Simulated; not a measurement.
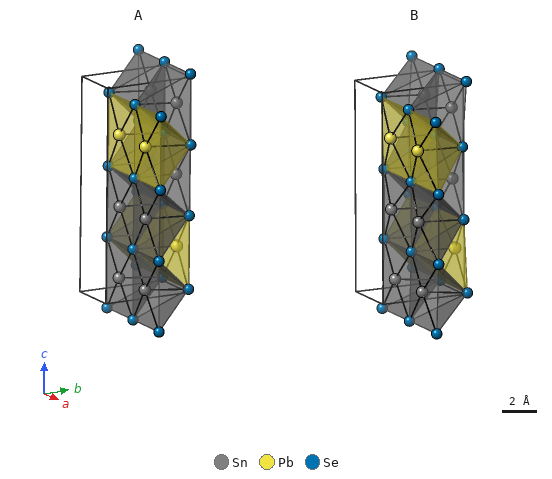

Two geometries of solid Sn2PbSe3 (a generated structure, set up in P1) (coarse preliminary run), drawn at one scale. One is the start of a relaxation, the other its converged end. A polyhedral model of the cell of the calculation, repeated 2 × 1 × 1 with one cell outlined, seen slightly off an axis.

Computed with DFT PBE, scalar-relativistic, plane waves, PAW. Settings: plane-wave cutoff 420 eV; k-point mesh 4 × 4 × 1; occupations gaussian; smearing width 0.1 eV; no spin polarisation; cell and atoms relaxed; force threshold 0.025 eV/Å; at most 60 steps.

Which one is relaxed?

Structure A is the relaxed one. The largest move relative to the cell is that of a Se atom, 0.26 Å roughly along [3 2 −1]. Largest moves by element: Se 0.26 Å, Sn 0.22 Å, Pb 0.19 Å. The drawn cell changes as follows: a 4.366 → 4.277 Å (−2.0 %), b 6.379 → 6.495 Å (+1.8 %), c 12.915 → 13.156 Å (+1.9 %), α 91.4° → 90.2°, β 90.7° → 90.0°, γ 108.0° → 108.5°; the volume changes by +1.4 %. Near-neighbour distances that change, for instance: Se–Sn 3.228 → 2.932 Å, Se–Sn 3.363 → 3.188 Å, Se–Sn 3.002 → 3.175 Å, Se–Sn 2.904 → 2.758 Å. Bond angles that change, for instance: Sn–Se–Pb 102.2° → 93.3°, Se–Sn–Se 87.0° → 95.2°, Se–Pb–Se 166.9° → 174.4°. The space group stays P1 (No. 1). Over 4 accepted moves (5 points after the start) the energy falls by 28.7 meV per atom. Largest force component: 0.57 eV/Å at the start, 0.017 eV/Å at the end. The pressure goes from −0.23 to 0.01 GPa. At 1 point the geometry stayed and the basis and grid were re-selected for the new cell (energy shift of 0.1 meV per atom at most each time).

Limits of the set-up: layers or molecules are held without a dispersion correction, so their spacing is unreliable.

Run time: the PBE cell relaxation behind this (12 atoms in its input) took 36 s of wall time on 4 threads of Intel Xeon 6975P-C (Granite Rapids), with a peak memory of 1.2 GiB. Launch command: `dft run input.yaml --threads 4 --pin off --max-ram 8192MiB --backend cpu --events-out ev --progress --plain --runs-dir out`. The host was shared with other jobs. The program was a development build.
